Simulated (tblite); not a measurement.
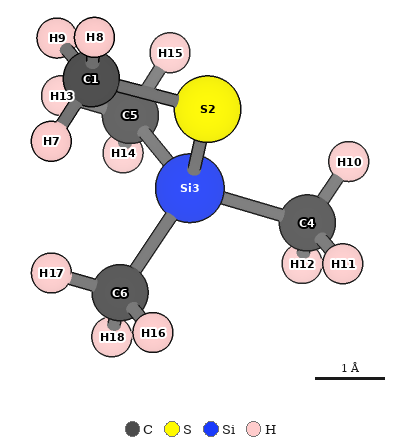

Figure 1. The starting structure (ball-and-stick view, seen at a tilt; atoms are numbered from 1 in the order of the input). Bond lengths as drawn: C–H 1.08 to 1.10 Å, C–S 1.82 Å, C–Si 1.86 to 1.87 Å and S–Si 2.15 Å.

Geometry relaxation, with input and output: C4H12SSi

C4H12SSi, SMILES CS[Si](C)(C)C, computed with GFN2-xTB geometry optimisation, gas phase (tblite 0.8.0).

### Input
```
{"job": {"xc": "GFN2-xTB", "basis": "xTB", "kind": "relax"}, "charge": 0, "multiplicity": 1}
C      2.097300    -1.676100     0.049300
S      1.919200     0.109500    -0.223200
Si    -0.190500     0.474900    -0.053700
C     -0.466700     2.308200    -0.325800
C     -0.756900    -0.037600     1.647400
C     -1.066300    -0.511600    -1.375900
H      1.542800    -2.229000    -0.718000
H      3.151300    -1.943600    -0.009300
H      1.725000    -1.958900     1.041100
H      0.061400     2.888400     0.441000
H     -0.113800     2.613500    -1.305100
H     -1.532800     2.548300    -0.247300
H     -0.612300    -1.106700     1.810000
H     -1.816000     0.175600     1.777400
H     -0.206600     0.509700     2.419300
H     -0.691400    -0.252400    -2.357300
H     -0.912800    -1.581700    -1.221700
H     -2.139800    -0.324100    -1.359900
```

The first line tells a small driver script what to run in tblite; the rest is the geometry in Å.

Launch command:
```bash
OMP_NUM_THREADS=1 python <driver script> task.json out
```

### What the program printed
```
step      E/eV     max force
  0    -534.82081    0.865
  1    -534.85568    0.551
  2    -534.87055    0.331
  3    -534.88160    0.216
  4    -534.89125    0.189
  5    -534.89597    0.216
  6    -534.89921    0.190
  7    -534.90174    0.106
  8    -534.90343    0.111
  9    -534.90439    0.084
 10    -534.90496    0.042
 11    -534.90535    0.046
 12    -534.90563    0.048
 13    -534.90587    0.046
 14    -534.90616    0.041
 15    -534.90661    0.054
 16    -534.90724    0.069
 17    -534.90795    0.087
 18    -534.90848    0.062
 19    -534.90878    0.038
 20    -534.90878    0.038
 21    -534.90889    0.032
 22    -534.90912    0.019
 23    -534.90916    0.017
 24    -534.90921    0.014
 25    -534.90924    0.012
 26    -534.90930    0.018
 27    -534.90936    0.018
 28    -534.90943    0.016
 29    -534.90951    0.025
 30    -534.90960    0.026
 31    -534.90968    0.027
 32    -534.90974    0.021
 33    -534.90979    0.018
 34    -534.90985    0.022
 35    -534.90991    0.020
 36    -534.90994    0.018
 37    -534.90996    0.018
 38    -534.90998    0.014
 39    -534.91001    0.013
 40    -534.91003    0.010
 41    -534.91004    0.010
 42    -534.91006    0.011
 43    -534.91008    0.017
 44    -534.91011    0.019
 45    -534.91015    0.016
 46    -534.91017    0.012
 47    -534.91019    0.010
 48    -534.91021    0.012
 49    -534.91023    0.012
 50    -534.91024    0.011
 51    -534.91025    0.006
 52    -534.91026    0.006
 53    -534.91026    0.006
 54    -534.91027    0.006
 55    -534.91027    0.006
 56    -534.91028    0.007
 57    -534.91029    0.009
 58    -534.91031    0.016
 59    -534.91035    0.020
 60    -534.91039    0.018
 61    -534.91042    0.013
 62    -534.91043    0.009
 63    -534.91044    0.008
 64    -534.91046    0.010
 65    -534.91047    0.014
 66    -534.91049    0.014
 67    -534.91049    0.008
 68    -534.91050    0.005
 69    -534.91050    0.004
 70    -534.91051    0.007
 71    -534.91051    0.008
 72    -534.91052    0.007
 73    -534.91052    0.009
 74    -534.91054    0.011
 75    -534.91056    0.016
 76    -534.91058    0.016
 77    -534.91060    0.009
 78    -534.91060    0.003
```

### Trajectory as extended XYZ (Å, eV, eV/Å), 12 frames, from step=0 to step=78
```
18
Properties=species:S:1:pos:R:3:forces:R:3 step=0 energy=-534.82081
C     2.0973   -1.6761    0.0493   -0.3370  -0.5700   0.1320
S     1.9192    0.1095   -0.2232    0.7020   0.1050  -0.0570
Si   -0.1905    0.4749   -0.0537    0.2660   0.0970  -0.1230
C    -0.4667    2.3082   -0.3258   -0.1220   0.5710   0.2890
C    -0.7569   -0.0376    1.6474   -0.2120  -0.1700   0.8210
C    -1.0663   -0.5116   -1.3759   -0.4630  -0.5320  -0.2840
H     1.5428   -2.2290   -0.7180    0.1570   0.1880   0.1840
H     3.1513   -1.9436   -0.0093   -0.1090   0.2360  -0.0670
H     1.7250   -1.9589    1.0411    0.0560   0.1800  -0.2560
H     0.0614    2.8884    0.4410   -0.1610  -0.0740  -0.3610
H    -0.1138    2.6135   -1.3051   -0.0100   0.1200   0.0750
H    -1.5328    2.5483   -0.2473    0.3340  -0.0270  -0.0690
H    -0.6123   -1.1067    1.8100   -0.0300   0.1570   0.0980
H    -1.8160    0.1756    1.7774    0.0740  -0.0510   0.0850
H    -0.2066    0.5097    2.4193   -0.1570  -0.2150  -0.0920
H    -0.6914   -0.2524   -2.3573   -0.0170  -0.0540  -0.1710
H    -0.9128   -1.5817   -1.2217   -0.0970   0.1180  -0.1390
H    -2.1398   -0.3241   -1.3599    0.1260  -0.0790  -0.0650
18
Properties=species:S:1:pos:R:3:forces:R:3 step=7 energy=-534.90174
C     2.0894   -1.6844    0.0513    0.0020  -0.0440   0.0040
S     1.9847    0.1129   -0.2241   -0.0860   0.0620   0.0000
Si   -0.1617    0.4687   -0.0575   -0.0750   0.0440   0.0020
C    -0.4579    2.3251   -0.3218    0.0180   0.0760   0.0040
C    -0.7632   -0.0465    1.6747    0.0040  -0.0370   0.0930
C    -1.0747   -0.5337   -1.3951   -0.0200  -0.0640  -0.0390
H     1.5385   -2.2200   -0.7185    0.0210   0.0770   0.0480
H     3.1455   -1.9274   -0.0169   -0.0370  -0.0470   0.0200
H     1.7129   -1.9388    1.0395    0.0230   0.0510  -0.0770
H     0.0619    2.9215    0.4229   -0.0120  -0.0250  -0.0340
H    -0.1127    2.6477   -1.2991    0.0140  -0.0040   0.0130
H    -1.5183    2.5578   -0.2528    0.0860  -0.0470   0.0060
H    -0.6214   -1.1103    1.8478   -0.0170   0.0110   0.0170
H    -1.8214    0.1669    1.8051    0.0650  -0.0080  -0.0280
H    -0.2202    0.4881    2.4508   -0.0220  -0.0250  -0.0090
H    -0.7098   -0.2781   -2.3863   -0.0110  -0.0310  -0.0070
H    -0.9360   -1.6028   -1.2549   -0.0130   0.0030  -0.0320
H    -2.1443   -0.3402   -1.3766    0.0620   0.0090   0.0190
18
Properties=species:S:1:pos:R:3:forces:R:3 step=14 energy=-534.90616
C     2.0886   -1.6745    0.0497   -0.0120  -0.0100   0.0050
S     1.9765    0.1238   -0.2240   -0.0090   0.0210   0.0000
Si   -0.1717    0.4669   -0.0562    0.0280  -0.0020  -0.0050
C    -0.4494    2.3280   -0.3234   -0.0010  -0.0110   0.0090
C    -0.7616   -0.0529    1.6832   -0.0010  -0.0030  -0.0080
C    -1.0747   -0.5429   -1.4010    0.0000  -0.0010   0.0160
H     1.5339   -2.2028   -0.7197   -0.0040   0.0280   0.0130
H     3.1408   -1.9335   -0.0143   -0.0190   0.0250  -0.0040
H     1.7099   -1.9238    1.0361   -0.0100   0.0200  -0.0170
H     0.0693    2.9246    0.4212    0.0010  -0.0370  -0.0170
H    -0.1038    2.6510   -1.3006    0.0040  -0.0260   0.0220
H    -1.5092    2.5553   -0.2523    0.0290   0.0160  -0.0080
H    -0.6243   -1.1171    1.8581   -0.0090   0.0230  -0.0020
H    -1.8188    0.1649    1.8062    0.0220  -0.0140   0.0160
H    -0.2200    0.4823    2.4598   -0.0150  -0.0230  -0.0270
H    -0.7119   -0.2891   -2.3941   -0.0090  -0.0080   0.0260
H    -0.9406   -1.6133   -1.2648   -0.0130   0.0230   0.0000
H    -2.1417   -0.3405   -1.3755    0.0190  -0.0220  -0.0170
18
Properties=species:S:1:pos:R:3:forces:R:3 step=21 energy=-534.90889
C     2.0779   -1.6523    0.0488    0.0030   0.0120  -0.0060
S     1.9737    0.1450   -0.2253    0.0060   0.0100   0.0080
Si   -0.1750    0.4579   -0.0554   -0.0080   0.0110   0.0010
C    -0.4403    2.3172   -0.3228    0.0070   0.0180  -0.0030
C    -0.7629   -0.0616    1.6834    0.0060  -0.0070   0.0050
C    -1.0764   -0.5516   -1.3995    0.0040  -0.0070  -0.0020
H     1.5188   -2.1687   -0.7243   -0.0100  -0.0230   0.0200
H     3.1269   -1.9208   -0.0145    0.0100   0.0160  -0.0070
H     1.6961   -1.8956    1.0349   -0.0170  -0.0070  -0.0150
H     0.0893    2.9035    0.4204    0.0060   0.0030   0.0190
H    -0.0842    2.6324   -1.2977    0.0030  -0.0050  -0.0200
H    -1.4945    2.5649   -0.2556    0.0000   0.0050   0.0000
H    -0.6274   -1.1246    1.8614   -0.0080  -0.0180  -0.0140
H    -1.8179    0.1588    1.8137    0.0030  -0.0040   0.0040
H    -0.2156    0.4710    2.4562    0.0020   0.0090   0.0050
H    -0.7089   -0.2997   -2.3904   -0.0010   0.0070  -0.0060
H    -0.9456   -1.6216   -1.2651   -0.0070  -0.0110   0.0190
H    -2.1426   -0.3479   -1.3800    0.0010  -0.0100  -0.0070
18
Properties=species:S:1:pos:R:3:forces:R:3 step=28 energy=-534.90943
C     2.0763   -1.6506    0.0476   -0.0010   0.0030   0.0030
S     1.9707    0.1471   -0.2224    0.0040   0.0000  -0.0100
Si   -0.1772    0.4607   -0.0553   -0.0150   0.0050   0.0010
C    -0.4381    2.3204   -0.3234   -0.0020   0.0160  -0.0030
C    -0.7623   -0.0634    1.6827   -0.0070  -0.0050   0.0100
C    -1.0762   -0.5529   -1.3980   -0.0070  -0.0070  -0.0060
H     1.5174   -2.1743   -0.7209    0.0020   0.0120  -0.0110
H     3.1270   -1.9120   -0.0169   -0.0020  -0.0070   0.0040
H     1.6930   -1.8962    1.0323    0.0070  -0.0010   0.0100
H     0.0915    2.9055    0.4209    0.0130   0.0020   0.0060
H    -0.0820    2.6331   -1.2992    0.0100   0.0000  -0.0090
H    -1.4914    2.5713   -0.2569   -0.0110   0.0020   0.0000
H    -0.6287   -1.1277    1.8551    0.0040  -0.0110  -0.0060
H    -1.8168    0.1561    1.8164   -0.0110   0.0030  -0.0010
H    -0.2149    0.4670    2.4569    0.0090  -0.0040   0.0030
H    -0.7082   -0.3031   -2.3892    0.0080  -0.0050  -0.0030
H    -0.9461   -1.6223   -1.2579    0.0060  -0.0080   0.0080
H    -2.1428   -0.3523   -1.3832   -0.0080   0.0050   0.0050
18
Properties=species:S:1:pos:R:3:forces:R:3 step=35 energy=-534.90991
C     2.0740   -1.6473    0.0478    0.0020   0.0190  -0.0040
S     1.9627    0.1504   -0.2244    0.0130  -0.0050   0.0020
Si   -0.1855    0.4665   -0.0551    0.0030  -0.0110   0.0010
C    -0.4358    2.3284   -0.3250    0.0020  -0.0190   0.0000
C    -0.7649   -0.0680    1.6825    0.0010   0.0030  -0.0140
C    -1.0782   -0.5566   -1.3955    0.0040   0.0060   0.0070
H     1.5174   -2.1713   -0.7217   -0.0070   0.0000  -0.0090
H     3.1253   -1.9053   -0.0172    0.0090  -0.0050  -0.0010
H     1.6939   -1.8958    1.0329   -0.0060   0.0070   0.0090
H     0.0990    2.9089    0.4196    0.0000   0.0030  -0.0010
H    -0.0746    2.6358   -1.3011   -0.0010   0.0030   0.0020
H    -1.4877    2.5860   -0.2598    0.0010   0.0100  -0.0020
H    -0.6302   -1.1343    1.8427   -0.0060  -0.0020   0.0010
H    -1.8186    0.1516    1.8225   -0.0040  -0.0010   0.0060
H    -0.2116    0.4544    2.4579    0.0000  -0.0030   0.0040
H    -0.7042   -0.3150   -2.3867   -0.0010  -0.0040  -0.0010
H    -0.9446   -1.6243   -1.2441   -0.0050  -0.0020   0.0020
H    -2.1453   -0.3579   -1.3870   -0.0040  -0.0010  -0.0020
18
Properties=species:S:1:pos:R:3:forces:R:3 step=42 energy=-534.91006
C     2.0745   -1.6442    0.0472   -0.0020   0.0110  -0.0010
S     1.9645    0.1532   -0.2248   -0.0100   0.0010   0.0020
Si   -0.1858    0.4667   -0.0551   -0.0030   0.0010   0.0010
C    -0.4345    2.3292   -0.3255    0.0030  -0.0050   0.0000
C    -0.7662   -0.0702    1.6818    0.0040   0.0010  -0.0080
C    -1.0791   -0.5585   -1.3941    0.0050   0.0030   0.0060
H     1.5165   -2.1669   -0.7225   -0.0010   0.0000  -0.0020
H     3.1254   -1.9049   -0.0174    0.0000   0.0010   0.0000
H     1.6929   -1.8907    1.0324   -0.0010   0.0010   0.0020
H     0.1016    2.9090    0.4189    0.0030  -0.0010   0.0010
H    -0.0721    2.6363   -1.3012    0.0030  -0.0020  -0.0010
H    -1.4851    2.5927   -0.2612   -0.0010  -0.0090   0.0020
H    -0.6339   -1.1375    1.8382   -0.0030  -0.0010   0.0020
H    -1.8195    0.1503    1.8256    0.0030   0.0040  -0.0060
H    -0.2108    0.4481    2.4587    0.0000  -0.0040   0.0010
H    -0.7033   -0.3211   -2.3856   -0.0010  -0.0050   0.0010
H    -0.9472   -1.6258   -1.2382   -0.0040  -0.0010  -0.0010
H    -2.1463   -0.3593   -1.3887    0.0040   0.0040   0.0030
18
Properties=species:S:1:pos:R:3:forces:R:3 step=49 energy=-534.91023
C     2.0735   -1.6373    0.0461    0.0010  -0.0110   0.0030
S     1.9644    0.1596   -0.2247    0.0020  -0.0010  -0.0040
Si   -0.1855    0.4659   -0.0551    0.0090   0.0080  -0.0020
C    -0.4313    2.3280   -0.3257   -0.0030   0.0080   0.0000
C    -0.7667   -0.0737    1.6800   -0.0020  -0.0020   0.0060
C    -1.0793   -0.5611   -1.3914   -0.0030  -0.0030  -0.0020
H     1.5148   -2.1598   -0.7238    0.0030   0.0060   0.0070
H     3.1239   -1.9007   -0.0182   -0.0040   0.0060   0.0010
H     1.6911   -1.8825    1.0317    0.0040  -0.0040  -0.0070
H     0.1060    2.9074    0.4185   -0.0030  -0.0050  -0.0010
H    -0.0678    2.6346   -1.3013   -0.0020  -0.0040   0.0010
H    -1.4816    2.5927   -0.2615    0.0020  -0.0030   0.0000
H    -0.6416   -1.1423    1.8330   -0.0040   0.0000  -0.0020
H    -1.8187    0.1534    1.8231    0.0010   0.0020   0.0010
H    -0.2088    0.4378    2.4597    0.0000   0.0000  -0.0030
H    -0.7015   -0.3313   -2.3839    0.0010   0.0010   0.0010
H    -0.9541   -1.6286   -1.2306   -0.0030   0.0010   0.0030
H    -2.1453   -0.3556   -1.3877    0.0000   0.0020  -0.0020
18
Properties=species:S:1:pos:R:3:forces:R:3 step=56 energy=-534.91028
C     2.0738   -1.6361    0.0463    0.0020  -0.0040  -0.0010
S     1.9654    0.1605   -0.2259   -0.0030   0.0030   0.0030
Si   -0.1843    0.4663   -0.0552   -0.0020  -0.0020   0.0000
C    -0.4310    2.3281   -0.3257    0.0000   0.0000   0.0000
C    -0.7671   -0.0745    1.6791   -0.0010   0.0000   0.0050
C    -1.0796   -0.5615   -1.3902   -0.0020  -0.0020  -0.0040
H     1.5147   -2.1573   -0.7238    0.0050  -0.0030   0.0030
H     3.1244   -1.8979   -0.0182    0.0000  -0.0040   0.0000
H     1.6916   -1.8823    1.0316    0.0030   0.0020  -0.0040
H     0.1067    2.9066    0.4187   -0.0040   0.0020  -0.0020
H    -0.0673    2.6336   -1.3015   -0.0030   0.0030   0.0020
H    -1.4814    2.5922   -0.2614    0.0030   0.0000   0.0000
H    -0.6458   -1.1438    1.8304   -0.0020  -0.0010  -0.0030
H    -1.8182    0.1558    1.8229    0.0000   0.0030  -0.0010
H    -0.2077    0.4339    2.4595    0.0030   0.0000   0.0010
H    -0.7003   -0.3349   -2.3828    0.0030   0.0010  -0.0020
H    -0.9575   -1.6289   -1.2270   -0.0010   0.0000   0.0030
H    -2.1450   -0.3533   -1.3885    0.0000   0.0030   0.0000
18
Properties=species:S:1:pos:R:3:forces:R:3 step=63 energy=-534.91044
C     2.0802   -1.6354    0.0455   -0.0010   0.0010   0.0000
S     1.9668    0.1615   -0.2251    0.0010  -0.0010  -0.0030
Si   -0.1831    0.4670   -0.0556   -0.0040  -0.0040   0.0010
C    -0.4331    2.3282   -0.3254    0.0010  -0.0010  -0.0010
C    -0.7691   -0.0752    1.6769    0.0020   0.0010  -0.0010
C    -1.0815   -0.5612   -1.3878    0.0030   0.0000   0.0000
H     1.5225   -2.1586   -0.7240   -0.0050  -0.0010  -0.0040
H     3.1311   -1.8957   -0.0197    0.0050   0.0040   0.0000
H     1.6993   -1.8823    1.0308   -0.0020  -0.0020   0.0060
H     0.1033    2.9076    0.4189    0.0010   0.0050   0.0010
H    -0.0711    2.6345   -1.3014    0.0010   0.0060  -0.0020
H    -1.4839    2.5897   -0.2604   -0.0030   0.0010   0.0000
H    -0.6653   -1.1475    1.8188   -0.0010   0.0000   0.0060
H    -1.8159    0.1719    1.8241    0.0010   0.0010   0.0050
H    -0.1991    0.4185    2.4590    0.0000  -0.0020   0.0050
H    -0.6916   -0.3497   -2.3796    0.0000  -0.0040  -0.0030
H    -0.9744   -1.6280   -1.2109   -0.0030  -0.0030  -0.0070
H    -2.1440   -0.3387   -1.3957    0.0020   0.0010  -0.0020
18
Properties=species:S:1:pos:R:3:forces:R:3 step=70 energy=-534.91051
C     2.0824   -1.6351    0.0453   -0.0010   0.0030  -0.0010
S     1.9672    0.1620   -0.2258   -0.0030  -0.0060   0.0010
Si   -0.1830    0.4668   -0.0556    0.0000   0.0000   0.0000
C    -0.4337    2.3285   -0.3255   -0.0010  -0.0020   0.0000
C    -0.7695   -0.0756    1.6771    0.0010   0.0010   0.0000
C    -1.0815   -0.5619   -1.3878    0.0000   0.0010   0.0000
H     1.5250   -2.1589   -0.7243    0.0000   0.0020   0.0020
H     3.1340   -1.8932   -0.0202   -0.0020   0.0010   0.0000
H     1.7022   -1.8830    1.0310    0.0000   0.0020  -0.0020
H     0.1019    2.9093    0.4185    0.0000  -0.0020   0.0010
H    -0.0727    2.6366   -1.3014    0.0000  -0.0020   0.0000
H    -1.4850    2.5887   -0.2600   -0.0010   0.0000   0.0000
H    -0.6742   -1.1491    1.8165    0.0000  -0.0010   0.0010
H    -1.8141    0.1792    1.8269    0.0000   0.0010   0.0030
H    -0.1950    0.4109    2.4604    0.0030   0.0010   0.0000
H    -0.6875   -0.3576   -2.3795    0.0030   0.0020  -0.0010
H    -0.9828   -1.6289   -1.2071    0.0010  -0.0010   0.0000
H    -2.1425   -0.3322   -1.4002   -0.0020   0.0000  -0.0030
18
Properties=species:S:1:pos:R:3:forces:R:3 step=78 energy=-534.91060
C     2.0827   -1.6330    0.0449   -0.0010  -0.0020   0.0000
S     1.9637    0.1633   -0.2266    0.0010   0.0020   0.0000
Si   -0.1868    0.4641   -0.0547    0.0000   0.0020   0.0000
C    -0.4367    2.3258   -0.3247   -0.0010   0.0020   0.0000
C    -0.7687   -0.0753    1.6805    0.0000  -0.0020   0.0020
C    -1.0813   -0.5627   -1.3910    0.0000  -0.0010  -0.0010
H     1.5260   -2.1580   -0.7244   -0.0010   0.0000   0.0010
H     3.1348   -1.8889   -0.0211   -0.0020  -0.0010   0.0010
H     1.7033   -1.8811    1.0307    0.0000   0.0000  -0.0010
H     0.1002    2.9055    0.4193   -0.0010   0.0000  -0.0010
H    -0.0749    2.6327   -1.3007   -0.0010   0.0010   0.0010
H    -1.4875    2.5879   -0.2593    0.0000  -0.0010   0.0010
H    -0.6851   -1.1501    1.8176    0.0000   0.0000   0.0000
H    -1.8090    0.1918    1.8390    0.0020   0.0000  -0.0010
H    -0.1822    0.4031    2.4601    0.0000  -0.0010  -0.0020
H    -0.6739   -0.3648   -2.3787    0.0000  -0.0010   0.0010
H    -0.9934   -1.6300   -1.2058    0.0000   0.0010   0.0000
H    -2.1401   -0.3240   -1.4167    0.0020  -0.0010   0.0000
```

### Summary

- outcome: converged
- total energy: −534.9106 eV
- hardware: 1 CPU thread, shared host
- wall time: 0.54 s
- peak memory: 0.18 GiB

Hardware used: one thread of Arm Neoverse V1. The machine was shared with other jobs.
